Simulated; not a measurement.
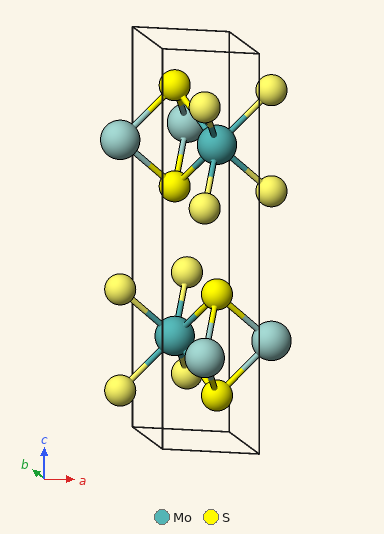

Shown here is a ball-and-stick view of the crystal, taken slightly off an axis. The wireframe shows the conventional unit cell. Outside the box, the atoms bonded to those within are drawn, in fainter colours.

MoS₂, space group P6_3/mmc (No. 194), a = 3.05 Å, b = 3.05 Å, c = 12.66 Å, α = 90.00°, β = 90.00°, γ = 120.00°.

Run with DFT, r2SCAN, plane waves, PAW and these settings: an energy cutoff of 500 eV, k-points on a 9×9×2 grid, no spin polarisation.

### Classify it as metallic or gapped, with the value.

A semiconductor at this level, with a gap of 1.36 eV, indirect; the smallest direct gap is 2.26 eV.

### State the electronic part of the dielectric constant.

ε∞ averages 11.3.

Origin of the cell: a structure type filled with these elements by a generator (whether the compound takes this form wasn't checked). The cell was then strained or its atoms displaced on purpose. An electronic-structure calculation with the program was run on it.

Timing: the run behind this (6 atoms in its input) took 68 s of wall time on one NVIDIA H100 GPU, with 2 threads of AMD EPYC 7R13 (Zen 3). The host was shared, so the time is rough. The program was a development build.
